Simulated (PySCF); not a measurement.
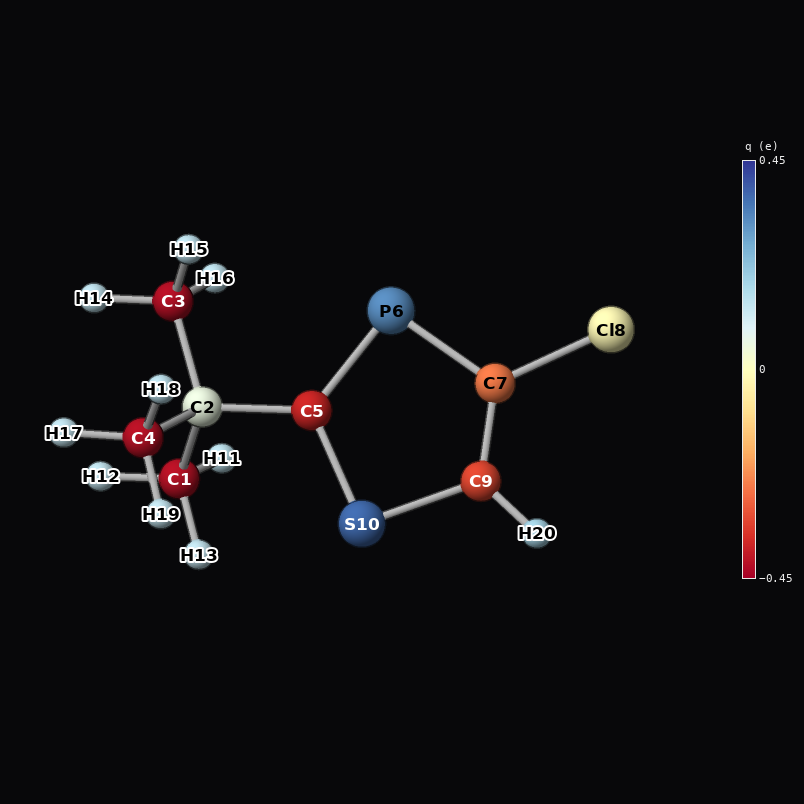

Atoms are coloured by their IAO charges. Computed geometry: GFN2-xTB optimisation. No frequency run is at hand to confirm it as a minimum. Properties computed with PBE0/pcSseg-1, gas phase (PySCF 2.14.0).

**Which atom carries the highest charge (most positive or least negative)?**

S10 (0.37 e).

**And the lowest?**

C3 (−0.42 e).

List the IAO charges.

| atom | value (e) |
| --- | --- |
| C1 | −0.41 |
| C2 | 0.06 |
| C3 | −0.42 |
| C4 | −0.41 |
| C5 | −0.37 |
| P6 | 0.32 |
| C7 | −0.25 |
| Cl8 | −0.02 |
| C9 | −0.32 |
| S10 | 0.37 |
| H11 | 0.15 |
| H12 | 0.14 |
| H13 | 0.14 |
| H14 | 0.14 |
| H15 | 0.14 |
| H16 | 0.14 |
| H17 | 0.14 |
| H18 | 0.15 |
| H19 | 0.14 |
| H20 | 0.19 |

The geometry is semi-empirical. Around P such bond lengths and angles can be off by a tenth of an ångström or more and by several degrees, and values that hang on the shape move with them.

Cost: the PBE0/pcSseg-1 NMR shielding run behind this (20 atoms in its input) took 59 s of wall time on one thread (processor not recorded).
